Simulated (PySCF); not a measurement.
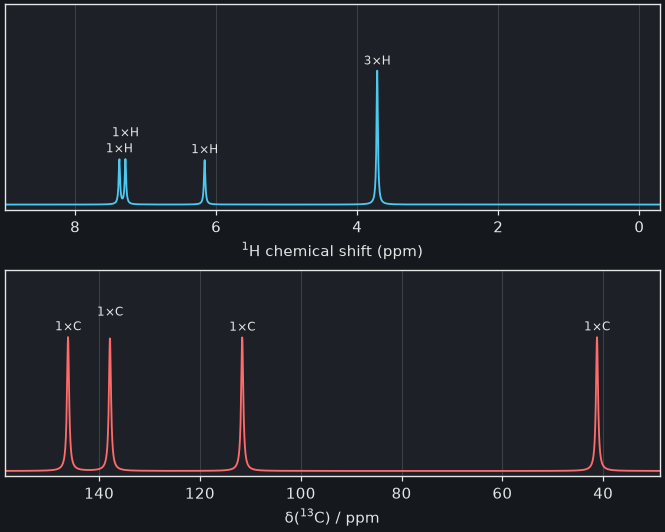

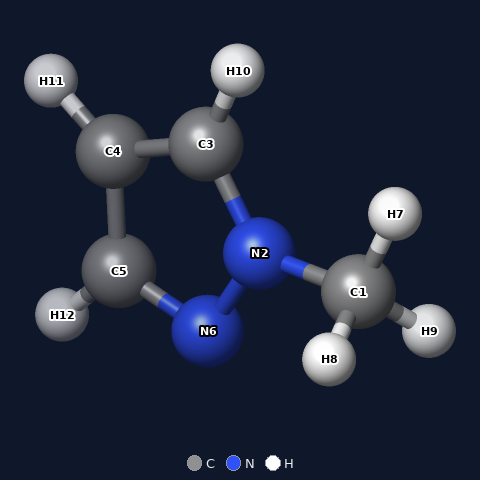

Spectrum and numbered structure of C₄H₆N₂, SMILES Cn1cccn1. GIAO shifts, WP04/pcSseg-1 (IEF-PCM chloroform) with PySCF, at a PBE0-D3(BJ)/def2-SVP geometry (no frequency check), against TMS for ¹H and TMS for ¹³C computed at the same level. fully decoupled, line heights follow the number of nuclei, widths are arbitrary (no quadrupolar broadening); values of one conformer, averaged over methyl-type rotors and exact or near symmetry.

### Which atoms give which ¹H line?

| δ (ppm) | nuclei | atoms |
| --- | --- | --- |
| 7.37 | 1 | H12 |
| 7.29 | 1 | H10 |
| 6.16 | 1 | H11 |
| 3.72 | 3 | H7, H8, H9 |

### Assign the ¹³C signals to the numbered atoms.

| δ (ppm) | nuclei | atoms |
| --- | --- | --- |
| 146.2 | 1 | C5 |
| 137.8 | 1 | C3 |
| 111.6 | 1 | C4 |
| 41.2 | 1 | C1 |

Run time: the WP04/pcSseg-1 NMR shielding run behind this (12 atoms in its input) took 10 s of wall time on one thread of Arm Neoverse V1, with a peak memory of 0.81 GiB. The host was shared with other jobs.
